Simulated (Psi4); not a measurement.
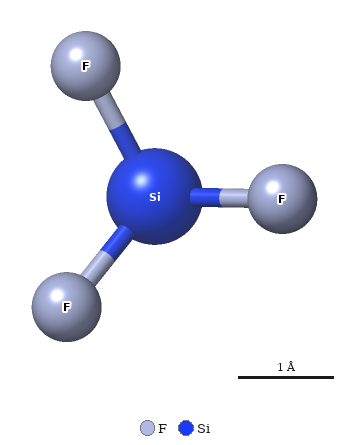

*The structure as given in the input (ball-and-stick view, seen at a tilt).*

Bond lengths as drawn: F–Si 1.58 Å.

**Single-point calculation, with input and output: SiF₃**

The run: single-point calculation of SiF₃, multiplicity 2. Method and program: MN15/aug-cc-pVDZ, UKS (Psi4 1.11).

The geometry comes from this level: PBE0-D4/def2-TZVP.

**Output**
```
Psi4 1.11 release

   => Loading Basis Set <=

    Name: AUG-CC-PVDZ
    Role: ORBITAL
    Keyword: BASIS

         ---------------------------------------------------------
                                   SCF
                              UKS Reference
                        1 Threads,   1525 MiB Core
         ---------------------------------------------------------

  ==> Geometry <==

    Molecular point group: c1
    Full point group: C1

    Geometry (in Angstrom), charge = 0, multiplicity = 2:

       Center              X                  Y                   Z               Mass
    ------------   -----------------  -----------------  -----------------  -----------------
         F            0.814726587811    -0.529552841022     1.126944962007    18.998403162730
         SI          -0.252873412189     0.190547158978     0.209524962007    27.976926534650
         F           -0.964383412189    -0.914762841022    -0.669095037993    18.998403162730
         F            0.522036587811     1.163717158978    -0.766395037993    18.998403162730

  Running in c1 symmetry.

  Rotational constants: A =      0.24749  B =      0.24742  C =      0.13570 [cm^-1]
  Rotational constants: A =   7419.59682  B =   7417.31794  C =   4068.29373 [MHz]
  Nuclear repulsion =  176.798451223300987

  Charge       = 0
  Multiplicity = 2
  Electrons    = 41
  Nalpha       = 21
  Nbeta        = 20

  ==> Algorithm <==

  SCF Algorithm Type is PK.
  DIIS enabled.
  MOM disabled.
  Fractional occupation disabled.
  Guess Type is SAD.
  Energy threshold   = 1.00e-04
  Density threshold  = 1.00e-04
  Integral threshold = 1.00e-12

  ==> Primary Basis <==

  Basis Set: AUG-CC-PVDZ
    Blend: AUG-CC-PVDZ
    Number of shells: 38
    Number of basis functions: 96
    Number of Cartesian functions: 104
    Spherical Harmonics?: true
    Max angular momentum: 2

  ==> DFT Potential <==

   => LibXC <=

    Version 7.1.2

   => Composite Functional: MN15 <=

   MN15 Hybrid Meta-GGA Exchange-Correlation Functional

    Deriv               =              1
    GGA                 =           TRUE
    Meta                =           TRUE

    Exchange Hybrid     =           TRUE
    MP2 Hybrid          =          FALSE

   => Exchange Functionals <=

    1.0000   XC_HYB_MGGA_X_MN15

   => Exact (HF) Exchange <=

    0.4400               HF

   => Correlation Functionals <=

    1.0000   XC_MGGA_C_MN15

   => LibXC Density Thresholds  <==

    XC_MGGA_C_MN15:  1.00E-15
    XC_HYB_MGGA_X_MN15:  1.00E-15

   => Molecular Quadrature <=

    Radial Scheme          =       TREUTLER
    Pruning Scheme         =           NONE
    Nuclear Scheme         =       TREUTLER

    Blocking Scheme        =         OCTREE
    BS radius alpha        =              1
    Pruning alpha          =              1
    Radial Points          =             99
    Spherical Points       =            590
    Total Points           =         228401
    Total Blocks           =           1704
    Max Points             =            256
    Max Functions          =             96
    Weights Tolerance      =       1.00E-15

  ==> Integral Setup <==

  Using in-core PK algorithm.
   Calculation information:
      Number of atoms:                   4
      Number of AO shells:              38
      Number of primitives:            128
      Number of atomic orbitals:       104
      Number of basis functions:        96

      Integral cutoff                 1.00e-12
      Number of threads:                 1

  Performing in-core PK
  Using 21682992 doubles for integral storage.
  We computed 272420 shell quartets total.
  Whereas there are 274911 unique shell quartets.

  ==> DiskJK: Disk-Based J/K Matrices <==

    J tasked:                  Yes
    K tasked:                  Yes
    wK tasked:                  No
    Memory [MiB]:              648
    Schwarz Cutoff:          1E-12

  Cached 33.3% of DFT collocation blocks in 0.442 [GiB].

  Minimum eigenvalue in the overlap matrix is 1.0713283855E-03.
  Reciprocal condition number of the overlap matrix is 1.8618203287E-04.
    Using symmetric orthogonalization.

  ==> Pre-Iterations <==

  SCF Guess: Superposition of Atomic Densities via on-the-fly atomic UHF (no occupation information).

   -------------------------
    Irrep   Nso     Nmo
   -------------------------
     A         96      96
   -------------------------
    Total      96      96
   -------------------------

  ==> Iterations <==

                        Total Energy        Delta E     RMS |[F,P]|

   @UKS iter SAD:  -588.27344945362120   -5.88273e+02   0.00000e+00
   @UKS iter   1:  -588.68007706150206   -4.06628e-01   6.97447e-03 ADIIS/DIIS
   @UKS iter   2:  -588.53817664712290    1.41900e-01   1.00757e-02 ADIIS/DIIS
   @UKS iter   3:  -588.82197430679844   -2.83798e-01   1.96530e-04 ADIIS/DIIS
   @UKS iter   4:  -588.82212115115749   -1.46844e-04   5.48202e-05 DIIS
   @UKS iter   5:  -588.82213767190512   -1.65207e-05   7.76735e-06 DIIS
  Energy and wave function converged.

  ==> Post-Iterations <==

   Electrons on quadrature grid:
      Nalpha   =   20.9999988955 ; deviation = -1.104e-06
      Nbeta    =   19.9999989091 ; deviation = -1.091e-06
      Ntotal   =   40.9999978046 ; deviation = -2.195e-06

   @Spin Contamination Metric:   1.146989388E-03
   @S^2 Expected:                7.500000000E-01
   @S^2 Observed:                7.511469894E-01
   @S   Expected:                5.000000000E-01
   @S   Observed:                5.000000000E-01

    Orbital Energies [Eh]
    ---------------------

    Alpha Occupied:

       1A    -65.436194     2A    -24.337456     3A    -24.337441
       4A    -24.337419     5A     -5.292862     6A     -3.821454
       7A     -3.820134     8A     -3.820133     9A     -1.285678
      10A     -1.255331    11A     -1.255306    12A     -0.657855
      13A     -0.590840    14A     -0.590823    15A     -0.563419
      16A     -0.535234    17A     -0.535226    18A     -0.510168
      19A     -0.510149    20A     -0.493157    21A     -0.297235

    Alpha Virtual:

      22A      0.030295    23A      0.030322    24A      0.052556
      25A      0.060375    26A      0.097637    27A      0.097656
      28A      0.161102    29A      0.185898    30A      0.185899
      31A      0.191153    32A      0.228299    33A      0.228312
      34A      0.263904    35A      0.268834    36A      0.293078
      37A      0.293086    38A      0.302210    39A      0.302213
      40A      0.315853    41A      0.328839    42A      0.328876
      43A      0.355908    44A      0.466146    45A      0.466154
      46A      0.469519    47A      0.554427    48A      0.554429
      49A      0.576305    50A      0.594773    51A      0.594793
      52A      0.749838    53A      0.799682    54A      0.799688
      55A      1.119751    56A      1.133553    57A      1.171555
      58A      1.171643    59A      1.246391    60A      1.246408
      61A      1.325019    62A      1.325020    63A      1.333281
      64A      1.333350    65A      1.348800    66A      1.349625
      67A      1.389260    68A      1.389301    69A      1.417782
      70A      1.441029    71A      1.441065    72A      1.481868
      73A      1.718290    74A      1.724868    75A      1.724928
      76A      1.841159    77A      1.984331    78A      1.984379
      79A      2.777155    80A      2.797695    81A      2.797952
      82A      4.336843    83A      4.368956    84A      4.390504
      85A      4.390565    86A      4.397480    87A      4.397525
      88A      4.503643    89A      4.503692    90A      4.523004
      91A      4.523070    92A      4.555743    93A      4.562706
      94A      4.579138    95A      4.579428    96A      4.579497

    Beta Occupied:

       1A    -65.433817     2A    -24.335850     3A    -24.335836
       4A    -24.335812     5A     -5.289744     6A     -3.818984
       7A     -3.818983     8A     -3.815301     9A     -1.281819
      10A     -1.251627    11A     -1.251603    12A     -0.647314
      13A     -0.583340    14A     -0.583324    15A     -0.551908
      16A     -0.529770    17A     -0.529763    18A     -0.506867
      19A     -0.506847    20A     -0.491990

    Beta Virtual:

      21A     -0.096782    22A      0.057705    23A      0.057714
      24A      0.062289    25A      0.077632    26A      0.133105
      27A      0.133141    28A      0.166571    29A      0.191821
      30A      0.191822    31A      0.233480    32A      0.233940
      33A      0.233946    34A      0.277614    35A      0.282647
      36A      0.300912    37A      0.300915    38A      0.316808
      39A      0.325597    40A      0.325607    41A      0.350875
      42A      0.350922    43A      0.374526    44A      0.488670
      45A      0.488693    46A      0.517258    47A      0.581755
      48A      0.581771    49A      0.621761    50A      0.621770
      51A      0.644570    52A      0.787910    53A      0.839111
      54A      0.839129    55A      1.125278    56A      1.131452
      57A      1.171070    58A      1.171158    59A      1.267455
      60A      1.267492    61A      1.327558    62A      1.327569
      63A      1.338411    64A      1.338466    65A      1.348110
      66A      1.353394    67A      1.396333    68A      1.396384
      69A      1.417443    70A      1.449002    71A      1.449042
      72A      1.491250    73A      1.737459    74A      1.762143
      75A      1.762189    76A      1.844002    77A      1.988798
      78A      1.988845    79A      2.791592    80A      2.811716
      81A      2.811972    82A      4.337644    83A      4.368620
      84A      4.390192    85A      4.390255    86A      4.399282
      87A      4.399326    88A      4.505628    89A      4.505681
      90A      4.524803    91A      4.524865    92A      4.555847
      93A      4.561966    94A      4.579508    95A      4.579576
      96A      4.582189

    Final Occupation by Irrep:
              A
    DOCC [    20 ]
    SOCC [     1 ]
    NA   [    21 ]
    NB   [    20 ]

  @UKS Final Energy:  -588.82213767190512

   => Energetics <=

    Nuclear Repulsion Energy =            176.7984512233009866
    One-Electron Energy =               -1170.4589406976544979
    Two-Electron Energy =                 434.6282899411100402
    DFT Exchange-Correlation Energy =     -29.7899381386616220
    Empirical Dispersion Energy =           0.0000000000000000
    VV10 Nonlocal Energy =                  0.0000000000000000
    Total Energy =                       -588.8221376719051250

  UHF NO Occupations:
  HONO-2 :   19  A 1.9998407
  HONO-1 :   20  A 1.9998162
  HONO-0 :   21  A 1.0000000
  LUNO+0 :   22  A 0.0001838
  LUNO+1 :   23  A 0.0001593
  LUNO+2 :   24  A 0.0001592
  LUNO+3 :   25  A 0.0000248

Computation Completed

Properties will be evaluated at   0.000000,   0.000000,   0.000000 [a0]

Properties computed using the SCF density matrix

 Multipole Moments:

 ------------------------------------------------------------------------------------
     Multipole            Electronic (a.u.)      Nuclear  (a.u.)        Total (a.u.)
 ------------------------------------------------------------------------------------

 L = 1.  Multiply by 2.5417464519 to convert [e a0] to [Debye]
 Dipole X            :          0.0203592           -0.3567990           -0.3364398
 Dipole Y            :         -0.0155684            0.2688580            0.2532896
 Dipole Z            :         -0.0169982            0.2956353            0.2786370
 Magnitude           :                                                    0.5049613

 ------------------------------------------------------------------------------------

	total time  =         21 seconds =       0.35 minutes

  Variable Map:
  ----------------------------------------------------------------------------
  "CURRENT ENERGY"              =>    -588.822137671905
  "CURRENT REFERENCE ENERGY"    =>    -588.822137671905
  "DD SOLVATION ENERGY"         =>       0.000000000000
  "DFT FUNCTIONAL TOTAL ENERGY" =>    -588.822137671905
  "DFT TOTAL ENERGY"            =>    -588.822137671905
  "DFT VV10 ENERGY"             =>       0.000000000000
  "DFT XC ENERGY"               =>     -29.789938138662
  "GRID ELECTRONS ALPHA"        =>      20.999998895534
  "GRID ELECTRONS BETA"         =>      19.999998909092
  "GRID ELECTRONS TOTAL"        =>      40.999997804625
  "NUCLEAR REPULSION ENERGY"    =>     176.798451223301
  "ONE-ELECTRON ENERGY"         =>   -1170.458940697654
  "PCM POLARIZATION ENERGY"     =>       0.000000000000
  "PE ENERGY"                   =>       0.000000000000
  "SCF ITERATION ENERGY"        =>    -588.822137671905
  "SCF ITERATIONS"              =>       5.000000000000
  "SCF TOTAL ENERGY"            =>    -588.822137671905
  "TWO-ELECTRON ENERGY"         =>     434.628289941110
  "XC GRID RADIAL POINTS"       =>      99.000000000000
  "XC GRID SPHERICAL POINTS"    =>     590.000000000000
  "XC GRID TOTAL POINTS"        =>  228401.000000000000

  Array Variable Map:
  ----------------------------------------------------------------------------
  "CURRENT DIPOLE"              =>      -0.336439776932 ... 0.278637036161 1 by 3
  "SCF DIPOLE"                  =>      -0.336439776932 ... 0.278637036161 1 by 3
  "SCF TOTAL ENERGIES"          =>    -588.273449453621 ... -588.822137671905 1 by 6

    Psi4 run time: 0:00:21.47
```

This output came from the following input.

**The input (input.inp)**
```
memory 1600 MB

molecule {
  0 2
  F      0.784850    -0.507040     1.151700
  Si    -0.282750     0.213060     0.234280
  F     -0.994260    -0.892250    -0.644340
  F      0.492160     1.186230    -0.741640
  symmetry c1
}

set basis aug-cc-pVDZ
set reference uks
set puream true
set scf_type pk
set dft_radial_points 99
set dft_spherical_points 590
set d_convergence 0.0001
set e_convergence 0.0001
set maxiter 100

e, wfn = energy('mn15', return_wfn=True)
print_variables()
```

Launched with:
```bash
psi4 -i input.inp -o input.out -n 1
```

**Summary**

- outcome: converged
- total energy: −588.822138 hartree
- basis functions: 96
- ⟨S²⟩: 0.751
- dipole moment: 1.28 D
- hardware: 1 thread of AMD EPYC (Zen 3), 24 GiB of memory available, shared host
- wall time: 23 s
- peak memory: 0.92 GiB
